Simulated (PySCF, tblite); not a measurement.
# C3H9BFP: geometry, infrared bands and NMR shifts

Aim: predict the infrared bands and NMR shifts of C3H9BFP (`C=CC[B@@H-](F)[PH3+]`).

The runs use tblite 0.8.0 and PySCF 2.14.0, with density-fitted response routines of our own; the level of theory stands in each step. All values are computed, except where a source is named. Atoms count from 0, in the outputs and in this text.

**1. The starting structure**

15 atoms, charge 0, multiplicity 1; geometry from: force field or distance geometry start.

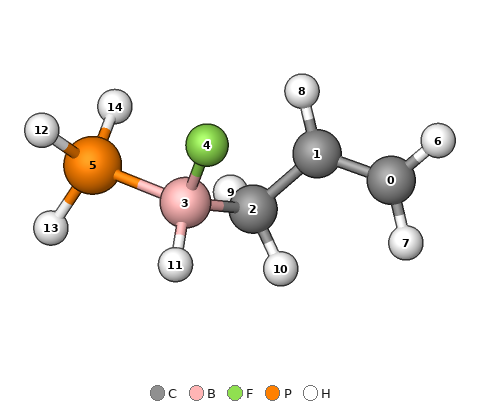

As it starts; carbon grey, boron pink, fluorine green, phosphorus orange, hydrogen white, atoms numbered.

**2. Geometry optimisation with GFN2-xTB**

Job settings and geometry (Å):

```
{"job": {"kind": "relax", "xc": "GFN2-xTB", "basis": "xTB"}, "charge": 0, "multiplicity": 1}
C      2.677900    -0.062300    -0.428900
C      1.450700     0.324100    -0.004700
C      0.264900     0.255500    -0.905200
B     -0.767900    -0.715300    -0.215900
F     -0.238500    -1.213800     1.061500
P     -2.342000     0.257800     0.157300
H      3.546100    -0.017600     0.218300
H      2.827300    -0.417100    -1.448900
H      1.293400     0.676900     1.016400
H     -0.174700     1.278100    -1.043400
H      0.643100    -0.139200    -1.872700
H     -0.974200    -1.679200    -0.893800
H     -3.065000    -0.378200     1.193700
H     -3.178300     0.294100    -0.964300
H     -1.967200     1.544300     0.603000
```

Run with:

```
OMP_NUM_THREADS=1 python probes_run.py task.json out
```

This one command runs all jobs of the session in turn.

Output:

```text
step      E/eV     max force
  0    -529.49807    2.201
  1    -529.67075    1.690
  2    -529.81277    0.770
  3    -529.90862    0.798
  4    -530.00185    0.587
  5    -530.03765    0.350
  6    -530.05816    0.332
  7    -530.07947    0.371
  8    -530.09847    0.406
  9    -530.11744    0.360
 10    -530.13321    0.267
 11    -530.14395    0.292
 12    -530.15175    0.204
 13    -530.15739    0.195
 14    -530.16165    0.160
 15    -530.16612    0.189
 16    -530.17007    0.141
 17    -530.17276    0.141
 18    -530.17465    0.108
 19    -530.17639    0.116
 20    -530.17809    0.106
 21    -530.17946    0.088
 22    -530.18040    0.065
 23    -530.18127    0.074
 24    -530.18231    0.104
 25    -530.18348    0.097
 26    -530.18457    0.076
 27    -530.18549    0.068
 28    -530.18631    0.079
 29    -530.18722    0.100
 30    -530.18817    0.078
 31    -530.18901    0.068
 32    -530.18979    0.069
 33    -530.19064    0.094
 34    -530.19163    0.098
 35    -530.19256    0.069
 36    -530.19326    0.076
 37    -530.19385    0.075
 38    -530.19459    0.087
 39    -530.19555    0.086
 40    -530.19650    0.067
 41    -530.19725    0.066
 42    -530.19790    0.069
 43    -530.19876    0.095
 44    -530.19992    0.110
 45    -530.20111    0.092
 46    -530.20214    0.079
 47    -530.20324    0.103
 48    -530.20485    0.134
 49    -530.20714    0.147
 50    -530.20947    0.122
 51    -530.21098    0.083
 52    -530.20935    0.239
 53    -530.21223    0.079
 54    -530.21268    0.065
 55    -530.21422    0.044
 56    -530.21444    0.040
 57    -530.21495    0.033
 58    -530.21524    0.030
 59    -530.21549    0.029
 60    -530.21560    0.026
 61    -530.21571    0.024
 62    -530.21584    0.032
 63    -530.21601    0.047
 64    -530.21618    0.048
 65    -530.21631    0.031
 66    -530.21641    0.021
 67    -530.21649    0.020
 68    -530.21657    0.025
 69    -530.21669    0.030
 70    -530.21683    0.027
 71    -530.21696    0.028
 72    -530.21706    0.024
 73    -530.21716    0.032
 74    -530.21725    0.034
 75    -530.21734    0.025
 76    -530.21740    0.018
 77    -530.21745    0.018
 78    -530.21751    0.020
 79    -530.21758    0.018
 80    -530.21763    0.016
 81    -530.21766    0.012
 82    -530.21768    0.014
 83    -530.21772    0.019
 84    -530.21776    0.019
 85    -530.21780    0.012
 86    -530.21782    0.011
 87    -530.21784    0.014
 88    -530.21787    0.017
 89    -530.21791    0.018
 90    -530.21794    0.014
 91    -530.21797    0.013
 92    -530.21799    0.017
 93    -530.21803    0.022
 94    -530.21809    0.027
 95    -530.21817    0.027
 96    -530.21827    0.033
 97    -530.21840    0.041
 98    -530.21862    0.048
 99    -530.21907    0.086
100    -530.21995    0.152
101    -530.22121    0.207
102    -530.22356    0.193
103    -530.22573    0.224
104    -530.22471    0.349
105    -530.23066    0.200
106    -530.23114    0.247
107    -530.23588    0.138
108    -530.23972    0.152
109    -530.24365    0.223
110    -530.24975    0.277
111    -530.25394    0.243
112    -530.25745    0.186
113    -530.25911    0.125
114    -530.25930    0.256
115    -530.26233    0.071
116    -530.26295    0.062
117    -530.26363    0.074
118    -530.26410    0.058
119    -530.26476    0.057
120    -530.26526    0.056
121    -530.26562    0.042
122    -530.26593    0.050
123    -530.26627    0.043
124    -530.26660    0.039
125    -530.26691    0.046
126    -530.26725    0.059
127    -530.26769    0.066
128    -530.26829    0.057
129    -530.26889    0.072
130    -530.26938    0.043
131    -530.26975    0.055
132    -530.27019    0.052
133    -530.27076    0.089
134    -530.27149    0.065
135    -530.27244    0.093
136    -530.27345    0.084
137    -530.27436    0.101
138    -530.27585    0.082
139    -530.27795    0.108
140    -530.27980    0.112
141    -530.28194    0.131
142    -530.28425    0.112
143    -530.28722    0.106
144    -530.28887    0.100
145    -530.28998    0.086
146    -530.29100    0.070
147    -530.29191    0.058
148    -530.29241    0.131
149    -530.29297    0.051
150    -530.29332    0.038
151    -530.29362    0.038
152    -530.29376    0.032
153    -530.29392    0.022
154    -530.29399    0.023
155    -530.29405    0.019
156    -530.29409    0.023
157    -530.29412    0.021
158    -530.29414    0.009
```

Relaxation path: (not every step is listed)

| step | energy from step 0 (eV) | largest force (eV/Å) |
| --- | --- | --- |
| 0 | 0.0000 | 2.2014 |
| 1 | -0.1727 | 1.6896 |
| 2 | -0.3147 | 0.7701 |
| 3 | -0.4106 | 0.7985 |
| 4 | -0.5038 | 0.5871 |
| 5 | -0.5396 | 0.3495 |
| 6 | -0.5601 | 0.3316 |
| 7 | -0.5814 | 0.3713 |
| 8 | -0.6004 | 0.4062 |
| 22 | -0.6823 | 0.0645 |
| 36 | -0.6952 | 0.0761 |
| 50 | -0.7114 | 0.1223 |
| 64 | -0.7181 | 0.0479 |
| 78 | -0.7194 | 0.0201 |
| 92 | -0.7199 | 0.0170 |
| 106 | -0.7331 | 0.2471 |
| 120 | -0.7672 | 0.0559 |
| 134 | -0.7734 | 0.0652 |
| 148 | -0.7943 | 0.1309 |
| 153 | -0.7958 | 0.0217 |
| 154 | -0.7959 | 0.0226 |
| 155 | -0.7960 | 0.0193 |
| 156 | -0.7960 | 0.0229 |
| 157 | -0.7961 | 0.0210 |
| 158 | -0.7961 | 0.0086 |

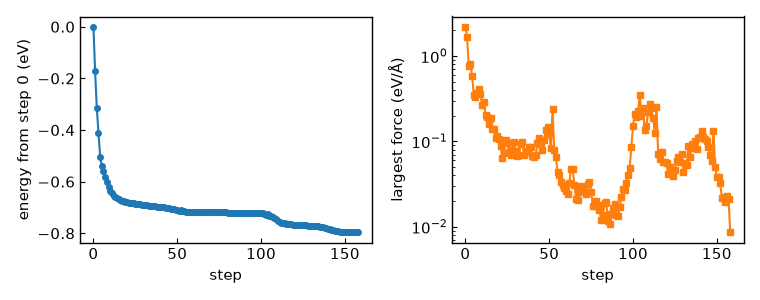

Energy and force, step by step.

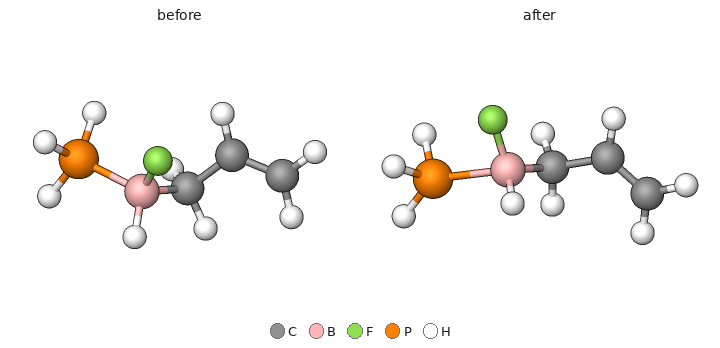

The geometry before (left) and after (right).

Distances of close pairs at the start and the end, largest changes first:

| bond | before (Å) | after (Å) | change (Å) |
| --- | --- | --- | --- |
| B3–P5 | 1.888 | 2.065 | +0.177 |
| B3–F4 | 1.470 | 1.394 | -0.076 |
| C2–B3 | 1.576 | 1.624 | +0.048 |
| P5–H12 | 1.415 | 1.379 | -0.035 |
| C0–C1 | 1.355 | 1.321 | -0.034 |
| P5–H14 | 1.412 | 1.380 | -0.032 |
| C2–H9 | 1.122 | 1.095 | -0.027 |
| C2–H10 | 1.111 | 1.093 | -0.018 |

The final coordinates are the input of the step that follows.

**3. Infrared spectrum with GFN2-xTB**

Job settings and geometry (Å):

```
{"job": {"kind": "ir", "xc": "GFN2-xTB", "basis": "xTB"}, "charge": 0, "multiplicity": 1}
C      2.763267    -0.248836    -0.880206
C      1.832090     0.232367    -0.077027
C      0.414417     0.492543    -0.468104
B     -0.587266    -0.544100     0.279396
F     -0.857104    -0.241618     1.613185
P     -2.515438    -0.035816    -0.255888
H      3.768059    -0.438527    -0.542021
H      2.560065    -0.471691    -1.915428
H      2.064902     0.440640     0.959256
H      0.160580     1.519836    -0.187969
H      0.317883     0.405584    -1.553259
H     -0.445376    -1.704987     0.088194
H     -3.390873    -0.636991     0.624310
H     -3.345092    -0.020464    -1.371643
H     -2.744528     1.260050     0.159637
```

Output:

```text
mode    cm-1     km/mol
  1      44.1      2.20
  2      78.1      0.57
  3     113.0     10.21
  4     151.5      8.24
  5     166.0     15.46
  6     191.5     17.53
  7     265.9     39.96
  8     357.5      5.71
  9     364.2     31.56
 10     432.9      4.47
 11     513.9     43.95
 12     633.2     25.69
 13     779.4     10.61
 14     875.2     68.44
 15     887.3    155.81
 16     930.7     47.22
 17     939.2     40.17
 18     962.3     51.07
 19    1022.2      9.47
 20    1048.8    114.78
 21    1059.4     60.15
 22    1084.9     26.57
 23    1103.2     46.35
 24    1123.0     70.76
 25    1197.3     37.12
 26    1231.3     26.01
 27    1296.6     10.16
 28    1417.7     12.12
 29    1471.6      1.67
 30    1715.0     32.33
 31    2306.6    148.70
 32    2405.8     91.65
 33    2420.7    115.46
 34    2508.7    128.79
 35    2937.2     56.46
 36    2964.8     43.68
 37    3056.2     36.99
 38    3092.1     32.56
 39    3117.2     73.23
```

Which atoms move in the most intense modes:

| cm⁻¹ | km/mol | atoms |
| --- | --- | --- |
| 887 | 155.8 | H11 43 %, B3 15 %, H6 13 % |
| 1049 | 114.8 | H12 26 %, H13 26 %, H14 24 % |
| 1123 | 70.8 | H14 36 %, H12 32 % |
| 2307 | 148.7 | H13 93 % |
| 2406 | 91.7 | H14 67 %, H12 27 % |
| 2421 | 115.5 | H12 68 %, H14 28 % |
| 2509 | 128.8 | H11 93 % |
| 3117 | 73.2 | H6 66 %, H7 22 % |

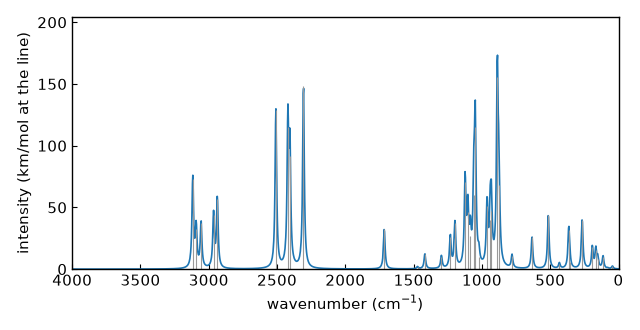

The infrared spectrum from these modes, unscaled. Lines are broadened to a width of 14 cm⁻¹ (Lorentzian).

**4. Shielding tensors: PBE0/pcSseg-1**

Settings changed since step 3:

```diff
@@ -1,2 +1,2 @@
-{"job": {"kind": "ir", "xc": "GFN2-xTB", "basis": "xTB"}, "charge": 0, "multiplicity": 1}
+{"job": {"kind": "nmr", "xc": "PBE0", "basis": "pcSseg-1"}, "charge": 0, "multiplicity": 1}
 C      2.763267    -0.248836    -0.880206
```

Level: GIAO PBE0/pcSseg-1 NMR shielding, non-relativistic, gas phase.

Output:

```text
coarse grid: 12640 points
cycle   1  E = -585.2093871777  dE =  4.786e-01  |g| = 6.027e-01  |ddm| = 3.259e+00
cycle   2  E = -585.1412829595  dE =  6.810e-02  |g| = 8.972e-01  |ddm| = 1.751e+00
cycle   3  E = -585.2907137126  dE = -1.494e-01  |g| = 9.944e-02  |ddm| = 1.097e+00
cycle   4  E = -585.2925367413  dE = -1.823e-03  |g| = 3.397e-02  |ddm| = 1.202e-01
cycle   5  E = -585.2927916170  dE = -2.549e-04  |g| = 5.586e-03  |ddm| = 3.030e-02
cycle   6  E = -585.2927965412  dE = -4.924e-06  |g| = 3.650e-03  |ddm| = 7.802e-03
cycle   7  E = -585.2927998400  dE = -3.299e-06  |g| = 6.062e-04  |ddm| = 3.160e-03
final grid: 116712 points
cycle   8  E = -585.3320273788  dE = -4.134e-05  |g| = 6.743e-03  |ddm| = 2.378e-02
cycle   9  E = -585.3320230986  dE =  4.280e-06  |g| = 7.855e-03  |ddm| = 1.465e-02
cycle  10  E = -585.3320391365  dE = -1.604e-05  |g| = 1.147e-03  |ddm| = 8.260e-03
cycle  11  E = -585.3320394559  dE = -3.195e-07  |g| = 2.450e-04  |ddm| = 1.046e-03
cycle  12  E = -585.3320394712  dE = -1.523e-08  |g| = 5.263e-05  |ddm| = 2.498e-04
cycle  13  E = -585.3320394717  dE = -5.223e-10  |g| = 2.101e-05  |ddm| = 4.811e-05
converged SCF energy = -585.3320394717

GIAO shielding tensors (ppm)
atom      isotropic    diamagn.    paramagn.     s11        s22        s33       span
  0 C       69.656     252.875    -183.220    -38.990     93.106    154.851    193.842
  1 C       38.824     253.841    -215.018    -87.224     40.750    162.945    250.170
  2 C      149.420     252.333    -102.913    136.794    143.803    167.662     30.869
  3 B       97.200     182.461     -85.262     83.919     96.488    111.193     27.274
  4 F      358.138     471.573    -113.436    256.489    342.200    475.724    219.235
  5 P      522.161     967.308    -445.147    498.750    519.912    547.822     49.071
  6 H       26.611      28.438      -1.827     23.731     25.564     30.538      6.808
  7 H       26.556      31.312      -4.756     23.346     25.858     30.464      7.119
  8 H       25.290      30.981      -5.691     22.875     24.021     28.974      6.099
  9 H       29.976      32.428      -2.452     26.533     30.213     33.184      6.651
 10 H       30.314      32.972      -2.658     26.554     31.252     33.135      6.581
 11 H       27.595      29.250      -1.655     26.449     27.478     28.857      2.408
 12 H       28.592      29.041      -0.450     24.673     25.451     35.652     10.979
 13 H       28.248      28.426      -0.178     23.940     24.254     36.551     12.611
 14 H       28.784      30.179      -1.395     25.369     26.343     34.639      9.270
```

It took 31 s on 1 thread of Arm Neoverse N1, shared host; peak memory 0.71 GiB.

The references, computed at this level on geometries of the same kind, shield at (ppm): 1H TMS 31.72, 13C TMS 186.9, 19F CFCl3 170.9, 31P H3PO4 318.4, 11B BF3·OEt2 100.1. Their shielding less the atom's gives the shift. The references are single molecules in the gas phase, so shifts against H2O, NH3, PH3, H3PO4 or CFCl3 are not on the usual liquid scales and can be off by tens of ppm. Atoms listed in one row are averaged.

| atoms | environment | σ (ppm) | δ (ppm) | δ scaled to CDCl3 |
| --- | --- | --- | --- | --- |
| C1 | alkene CH | 38.8 | 148.1 | 142.6 |
| C0 | terminal =CH2 carbon | 69.7 | 117.3 | 112.5 |
| C2 | allylic sp3 CH2 bonded to B | 149.4 | 37.5 | 34.7 |
| H8 | hydrogen on an alkene CH | 25.29 | 6.43 | 6.16 |
| H7 | hydrogen on a terminal =CH2 carbon | 26.56 | 5.16 | 4.97 |
| H6 | hydrogen on a terminal =CH2 carbon | 26.61 | 5.11 | 4.92 |
| H11 | hydrogen on a boron bonded to C, F, P | 27.59 | 4.12 | – |
| H12, H13, H14 | hydrogen on a phosphorus bonded to B | 28.54 | 3.18 | – |
| H9 | hydrogen on an allylic sp3 CH2 bonded to B | 29.98 | 1.74 | 1.75 |
| H10 | hydrogen on an allylic sp3 CH2 bonded to B | 30.31 | 1.40 | 1.43 |
| B3 | boron bonded to C, F, P, H | 97.2 | 2.9 | – |
| F4 | fluorine bonded to B | 358.1 | -187.2 | – |
| P5 | phosphorus bonded to B, 3 H | 522.2 | -203.8 | – |

The scaled column applies a straight-line fit of computed shieldings to shifts measured in CDCl3, and one for carbons that bear F (root-mean-square error 0.16 ppm for H, 1.9 ppm for C).

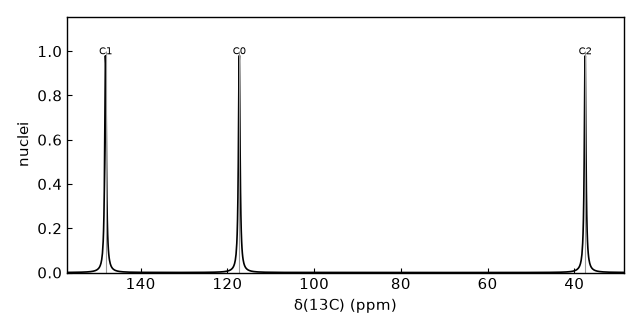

13C lines at the computed shifts, without couplings. Lines are broadened to a width of 0.44 ppm (Lorentzian).

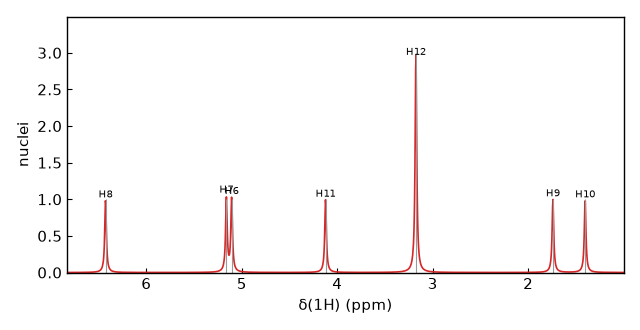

1H lines at the computed shifts, without couplings. Lines are broadened to a width of 0.02 ppm (Lorentzian).

The run also stored atomic charges by several schemes (e):

| atoms | Mulliken | IAO | Hirshfeld | ESP fit |
| --- | --- | --- | --- | --- |
| C0 | -0.17 | -0.34 | -0.12 | -0.53 |
| C1 | -0.23 | -0.11 | -0.03 | -0.05 |
| C2 | -0.38 | -0.41 | -0.16 | -0.34 |
| B3 | 0.40 | 0.11 | 0.06 | 0.47 |
| F4 | -0.37 | -0.40 | -0.18 | -0.34 |
| P5 | 0.00 | 0.44 | 0.28 | 0.07 |

Hirshfeld charges:

C0 -0.12; C1 -0.03; C2 -0.16; B3 0.06; F4 -0.18; P5 0.28; H6 0.04; H7 0.04; H8 0.04; H9 0.03; H10 0.03; H11 -0.09; H12 0.02; H13 0.02; H14 0.02

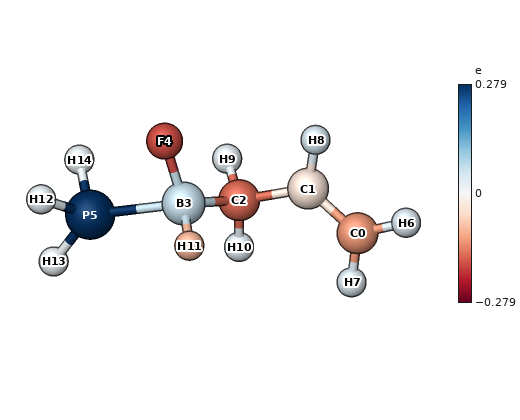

Hirshfeld charges, as colours on the atoms.

Mayer bond orders: C0–C1 1.98, C1–C2 1.07, C2–B3 0.92, B3–F4 0.92, B3–P5 0.51.

**5. What came out**

| quantity | value |
| --- | --- |
| strongest single infrared mode (GFN2-xTB) | 887 cm⁻¹, 156 km/mol |
| zero-point energy (GFN2-xTB) | 69.0 kcal/mol |
| 13C shifts against TMS (PBE0/pcSseg-1) | 148.1, 117.3, 37.5 ppm |
| 1H shifts against TMS (PBE0/pcSseg-1, means over atoms taken as alike) | 6.43, 5.16, 5.11, 4.12, 3.18, 1.74, 1.40 ppm |
| 11B shifts against BF3·OEt2 (PBE0/pcSseg-1) | 2.9 ppm |
| 19F shifts against CFCl3 (PBE0/pcSseg-1) | -187.2 ppm |
| 31P shifts against H3PO4 (PBE0/pcSseg-1) | -203.8 ppm |

Relaxing lowered the energy by 0.796 eV in 158 steps; the close pair that moved most is B3–P5, from 1.888 to 2.065 Å. No mode is imaginary among the 39: a minimum at this level. The strongest single mode, at 887 cm⁻¹, has its largest shares on H11, B3 and H6 (the list is cut at 3 atoms). GFN2-xTB is a fitted tight-binding method: band positions and strengths are rough. Its intensities can rank the bands wrongly. C1 (alkene CH) lies farthest downfield among carbon, at 148.1 ppm; an sp2 carbon of a C=C bond. The most deshielded hydrogen is H8 (hydrogen on an alkene CH), at 6.43 ppm: a vinylic proton, deshielded by the sp2 carbon and the C=C anisotropy. At PBE0/pcSseg-1: The widest tensor belongs to C1: span 250 ppm, with a paramagnetic part of -215 ppm.
